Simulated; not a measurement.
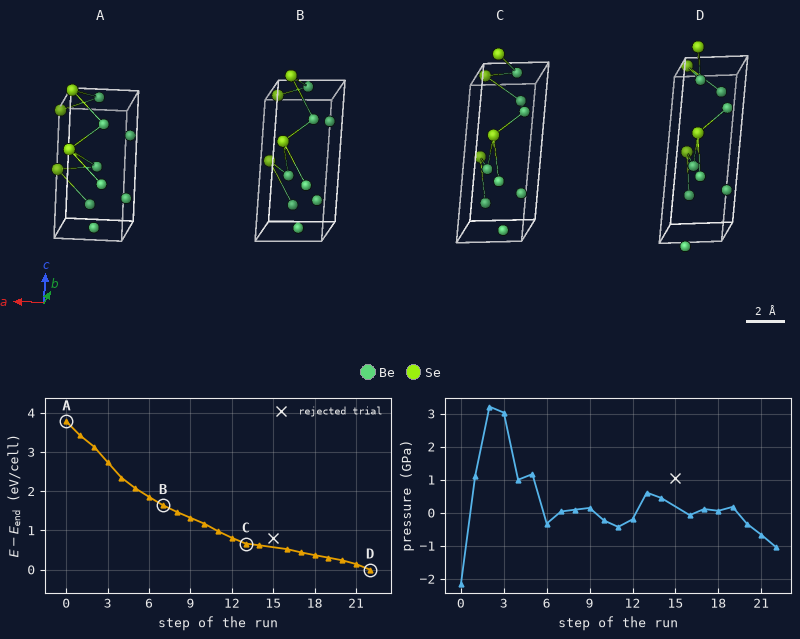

Frames of a relaxation of a crystal of Be3Se (built on the Cu3Au (L1_2)_221 type) (coarse preliminary run), marked on the history of the run. The picture is a ball-and-stick view of the cell of the calculation, seen from a free direction.

The calculation used DFT PBE, scalar-relativistic, plane waves, PAW.

The input:
```yaml
crystal:
  lattice:
    - [-3.6896234231, 0.0730453284, 0.0307638004]
    - [0.0307638004, -0.009632993, -3.7059836471]
    - [0.1460906568, -7.369264431, -0.019265986]
  atoms:
    - { symbol: Be, position: [1.0138763121, 0.4787134457, 0.737514174] }
    - { symbol: Be, position: [1.0373035002, 0.4912822154, 0.2521695806] }
    - { symbol: Be, position: [0.4878479939, 0.4881703229, 0.4859870253] }
    - { symbol: Be, position: [0.5080666066, 0.5641661643, 1.0051214815] }
    - { symbol: Be, position: [0.4935251986, 0.9871160812, 0.7345200585] }
    - { symbol: Be, position: [0.4900578172, 0.9896005796, 0.2732261005] }
    - { symbol: Se, position: [0.9885160127, 0.9962280191, 0.5288620857] }
    - { symbol: Se, position: [0.9808065586, 1.0047231718, 0.9825994939] }
basis:
  ecutwfc: 420
kpoints:
  mp_grid: { grid: [6, 6, 4] }
hamiltonian:
  xc: pbe
scf:
  occupations: { method: gaussian, width: 0.1 }
output:
  forces: true
  stress: true
  eigenvalues: true
relax:
  adjacent_minimum: "off"
  f_tol: 0.015
  max_steps: 120
  cell: { stress_tol: 0.15 }
```

Launched with:
```bash
dft run input.yaml --threads 1 --pin off --max-ram 2560MiB --backend cpu --events-out ev --progress --plain --runs-dir out
```

### What happens along the run?

The run was cut off at its time limit before the relaxation converged, so the last structure is only a point on the way. The largest move relative to the cell is that of Be4, 1.86 Å along [2 3 −1]. Largest moves by element: Be 1.86 Å, Se 1.43 Å. The volume changes by +11.6 %, with a 3.690 → 3.415 Å (−7.5 %), b 3.706 → 3.525 Å (−4.9 %), c 7.371 → 9.476 Å (+28.6 %), α 89.7° → 89.8°, β 92.3° → 99.8°. Some distances before and after: Be1–Se8 4.330 → 2.325 Å, Be6–Se7 2.694 → 4.276 Å, Be1–Se8 (another image) 2.672 → 4.222 Å, Be3–Se7 2.598 → 4.098 Å. New near contacts form: Be1–Se8 (4.33 → 2.32 Å). Near contacts open: Be1–Se7 (2.36 → 3.64 Å), Be1–Se7 (2.45 → 3.69 Å), Be3–Se7 (2.60 → 4.10 Å), Be4–Se8 (2.56 → 3.83 Å). Bond angles that change, for instance: Be1–Se8–Be4 125.0° → 71.0°, Be3–Se7–Be5 62.1° → 113.5°, Be5–Se7–Be6 173.0° → 126.7°. The space group stays P1 (No. 1). After 21 accepted moves (22 points after the start) the energy has fallen by 3.779 eV per cell of the calculation. Largest force component: 0.6 eV/Å at the start, 0.5 eV/Å at the end. Pressure: −2.17 GPa at the start and −1.03 GPa at the end. The line search rejected the trial step at point 15 of the run, counted from 0. Cost: 12 min on 1 thread of Arm Neoverse V2, with other jobs on the host, peak memory 0.47 GiB. From step 0 to 7: Be and Se atoms move most (0.98 Å), volume +9.8 %, energy −2.135 eV per cell of the calculation. From step 7 to 13: Be1 moves most (0.90 Å), volume −1.1 %, energy −0.979 eV per cell of the calculation. From step 13 to 22: Be4 moves most (1.34 Å), volume +2.8 %, energy −0.665 eV per cell of the calculation.

| step | E − E(0), meV/atom | largest force component, eV/Å | pressure, GPa | volume, Å³/atom | note |
| --- | --- | --- | --- | --- | --- |
| 0 | 0.00 | 0.6025 | -2.17 | 12.590 |  |
| 1 | -44.67 | 0.6326 | 1.12 | 11.900 |  |
| 2 | -79.96 | 0.6431 | 3.21 | 11.787 |  |
| 3 | -130.08 | 0.8082 | 3.03 | 12.190 |  |
| 4 | -179.29 | 0.5532 | 1.00 | 12.932 |  |
| 5 | -212.93 | 0.4812 | 1.17 | 13.393 |  |
| 6 | -240.59 | 0.3513 | -0.32 | 13.777 |  |
| 7 | -266.93 | 0.3567 | 0.04 | 13.822 |  |
| 8 | -288.20 | 0.1677 | 0.10 | 13.859 |  |
| 9 | -307.20 | 0.2214 | 0.15 | 13.964 |  |
| 10 | -325.73 | 0.4122 | -0.23 | 13.954 |  |
| 11 | -350.02 | 0.3949 | -0.43 | 13.919 |  |
| 12 | -371.03 | 0.3378 | -0.20 | 13.804 |  |
| 13 | -389.29 | 0.5048 | 0.61 | 13.672 |  |
| 14 | -394.88 | 0.6051 | 0.45 | 13.780 |  |
| 15 | -372.72 | 1.2859 | 1.07 | 13.890 | rejected |
| 16 | -407.06 | 0.2430 | -0.07 | 13.870 |  |
| 17 | -417.31 | 0.1802 | 0.11 | 13.904 |  |
| 18 | -426.24 | 0.2671 | 0.06 | 14.015 |  |
| 19 | -434.31 | 0.2470 | 0.18 | 14.061 |  |
| 20 | -442.68 | 0.1983 | -0.33 | 14.184 |  |
| 21 | -454.66 | 0.4141 | -0.66 | 14.157 |  |
| 22 | -472.42 | 0.5042 | -1.03 | 14.048 |  |
